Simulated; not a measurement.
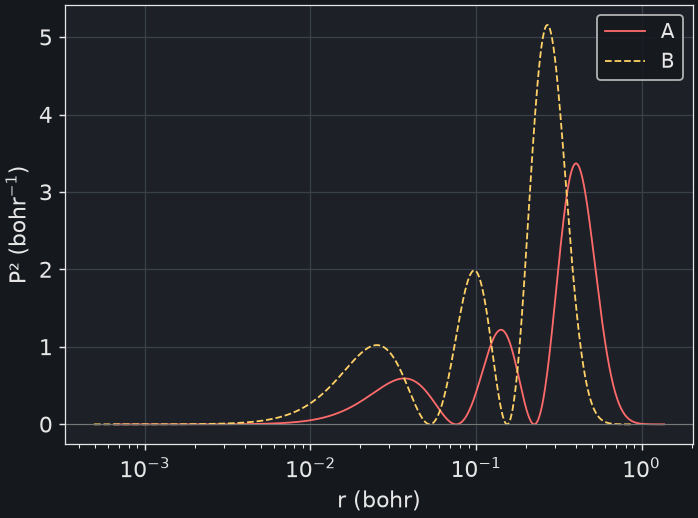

Two nuclei with the same 47 electrons, [Kr] 4d10 4f1 (high spin), were computed: Ir³⁰⁺; No⁵⁵⁺. Level of theory: scalar-relativistic Kohn-Sham, SCAN, spin-polarised, spherical densities, finite nucleus. Computed with the in-house radial solver.

The plot shows P² of the 4p down orbital in both runs (large components where relativistic).

Q: Assign A and B.

Answer: A is Ir³⁰⁺ (⟨r⟩ = 0.418 bohr, eigenvalue −1482 eV); B is No⁵⁵⁺ (⟨r⟩ = 0.275 bohr, eigenvalue −4016 eV). The larger nuclear charge pulls the orbital in.

Cost: two timed runs behind this needed 0.24 s of wall time each, on one thread (processor not recorded).
